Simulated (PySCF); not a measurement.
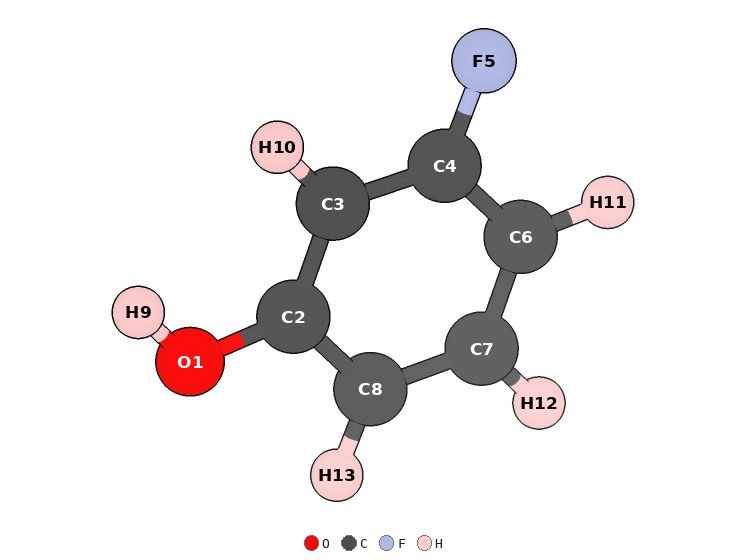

Charge +1, doublet. Computed geometry: GFN2-xTB optimisation. No frequency run is at hand to confirm it as a minimum. Level of theory: UKS B3LYP, pcH-1 on C F H O, non-relativistic (PySCF 2.14.0). Fermi-contact and spin-dipolar terms alone, no spin-orbit part.

### Which nucleus has the largest dipolar (anisotropic) hyperfine coupling?

19F at F5: principal values −59.1, −54.2, 113.3 MHz.

List the isotropic and dipolar parts for the nuclei with the largest dipolar parts, one of each equivalent set.

| atom | isotope | a_iso (MHz) | dipolar part (MHz) |
| --- | --- | --- | --- |
| F5 | 19F | 20.4 | −59.1, −54.2, 113.3 |
| C6 | 13C | 34.9 | −37.0, −35.6, 72.6 |
| O1 | 17O | −18.0 | −62.2, 30.4, 31.8 |
| C8 | 13C | 23.3 | −28.0, −26.7, 54.8 |
| C2 | 13C | −1.8 | −17.1, −15.2, 32.3 |
| H9 | 1H | −14.6 | −13.6, −6.4, 19.9 |
| H11 | 1H | −30.4 | −17.2, −2.3, 19.5 |
| C7 | 13C | −28.3 | −18.6, 8.3, 10.3 |

Timing: the PySCF run behind this (13 atoms in its input) took 59 s on one thread of Arm Neoverse V2, with a peak memory of 0.99 GiB. The host was shared with other jobs.
